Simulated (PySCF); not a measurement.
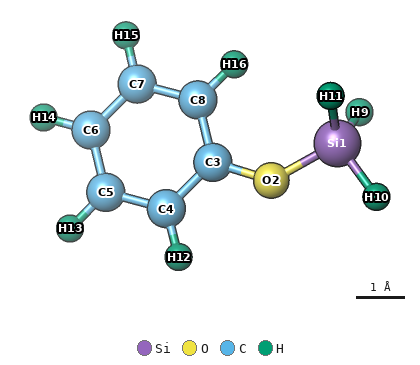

Fig. 1: The structure (ball-and-stick view, seen at a tilt; atoms are numbered from 1 in the order of the input). Bond lengths as drawn: C–C 1.38 to 1.39 Å, C–H 1.08 Å, C–O 1.35 Å, H–Si 1.45 to 1.46 Å and O–Si 1.63 Å.

**NMR shielding calculation of C$_{6}$H$_{8}$OSi**

- system: C$_{6}$H$_{8}$OSi, SMILES [SiH3]Oc1ccccc1
- method: GIAO B97-D/def2-SVP NMR shielding, non-relativistic, gas phase (PySCF 2.14.0)

Some settings of this run were made unusual or wrong on purpose. The geometry comes from this level: GFN2-xTB. Figures and captions count atoms from 1; the log counts them from 0 in places.

**The input**
```
{"job": {"kind": "nmr", "xc": "B97-D", "basis": "def2-SVP", "pop": true, "grid": 0, "scf": {"max_cycle": 74}}, "charge": 0, "multiplicity": 1}
Si     2.952631    -0.073337    -0.001555
O      1.509352    -0.797879    -0.182485
C      0.229881    -0.382270    -0.090341
C     -0.778785    -1.317898    -0.305498
C     -2.104606    -0.937774    -0.221468
C     -2.439606     0.372985     0.074808
C     -1.437514     1.303887     0.287545
C     -0.107928     0.932058     0.207287
H      3.125769     1.009409    -0.972968
H      3.812966    -1.215842    -0.258962
H      3.100714     0.474104     1.349171
H     -0.503477    -2.335482    -0.536639
H     -2.880601    -1.669988    -0.388516
H     -3.476227     0.666736     0.139692
H     -1.690407     2.328717     0.516553
H      0.680238     1.651520     0.371961
```

The first line tells a small driver script what to run in PySCF; the rest is the geometry in Å.

Launched with:
```bash
OMP_NUM_THREADS=1 python <driver script> task.json out
```

**What the program printed**
```
final grid: 14192 points
cycle   1  E = -597.4077402797  dE =  1.055e+00  |g| = 7.721e-01  |ddm| = 5.222e+00
cycle   2  E = -597.1010306515  dE =  3.067e-01  |g| = 1.444e+00  |ddm| = 2.450e+00
cycle   3  E = -597.5260465707  dE = -4.250e-01  |g| = 2.310e-01  |ddm| = 1.829e+00
cycle   4  E = -597.5369968050  dE = -1.095e-02  |g| = 9.207e-02  |ddm| = 3.481e-01
cycle   5  E = -597.5387709373  dE = -1.774e-03  |g| = 4.522e-02  |ddm| = 1.506e-01
cycle   6  E = -597.5393536219  dE = -5.827e-04  |g| = 1.123e-02  |ddm| = 6.594e-02
cycle   7  E = -597.5393874767  dE = -3.385e-05  |g| = 3.788e-03  |ddm| = 1.588e-02
cycle   8  E = -597.5393913095  dE = -3.833e-06  |g| = 4.453e-04  |ddm| = 4.770e-03
cycle   9  E = -597.5393913115  dE = -2.056e-09  |g| = 4.177e-04  |ddm| = 1.065e-03
cycle  10  E = -597.5393913654  dE = -5.385e-08  |g| = 6.010e-05  |ddm| = 5.675e-04
cycle  11  E = -597.5393913661  dE = -7.697e-10  |g| = 3.523e-05  |ddm| = 1.072e-04
cycle  12  E = -597.5393913664  dE = -2.847e-10  |g| = 9.415e-06  |ddm| = 3.865e-05
converged SCF energy = -597.5393913664

GIAO shielding tensors (ppm)
atom      isotropic    diamagn.    paramagn.     s11        s22        s33       span
  0 Si     457.256     880.179    -422.923    422.912    428.491    520.367     97.456
  1 O      246.058     394.407    -148.350    168.720    249.391    320.062    151.342
  2 C       45.991     255.272    -209.281    -32.878     43.850    127.001    159.879
  3 C       79.904     250.275    -170.371      2.600     65.569    171.544    168.945
  4 C       71.523     249.309    -177.786    -22.540     55.968    181.140    203.680
  5 C       79.552     248.708    -169.156    -12.084     65.603    185.136    197.220
  6 C       72.133     250.353    -178.220    -20.985     56.519    180.865    201.850
  7 C       85.348     256.169    -170.820      8.877     73.835    173.334    164.457
  8 H       26.728      30.430      -3.703     23.806     24.936     31.440      7.634
  9 H       26.971      29.225      -2.254     22.837     25.955     32.120      9.283
 10 H       26.722      30.436      -3.714     23.823     24.921     31.422      7.598
 11 H       25.110      33.190      -8.080     21.713     24.702     28.916      7.203
 12 H       24.767      30.269      -5.502     21.625     25.029     27.647      6.023
 13 H       25.159      30.100      -4.941     22.156     25.573     27.746      5.590
 14 H       24.830      31.567      -6.737     21.645     24.915     27.930      6.285
 15 H       25.548      36.313     -10.765     21.844     24.987     29.813      7.969
```

**What the run reported**

| quantity | value |
| --- | --- |
| outcome | converged |
| total energy | −597.539391 hartree |
| HOMO | −5.50 eV |
| LUMO | −0.88 eV |
| dipole moment | 0.63 D |
| isotropic shielding, Si | 457.3 ppm |
| isotropic shielding, O | 246.1 ppm |
| isotropic shielding, C | 46.0 to 85.3 ppm |
| isotropic shielding, H | 24.8 to 27.0 ppm |
| hardware | 1 CPU thread, shared host |
| wall time | 17 s |
| peak memory | 0.74 GiB |

Some settings of this run were drawn to be unusual or wrong; see grid = 0. It converged; results that depend on the unusual settings are not reference values.

Hardware: one thread of Intel Xeon Platinum 8488C. The machine was shared with other jobs.
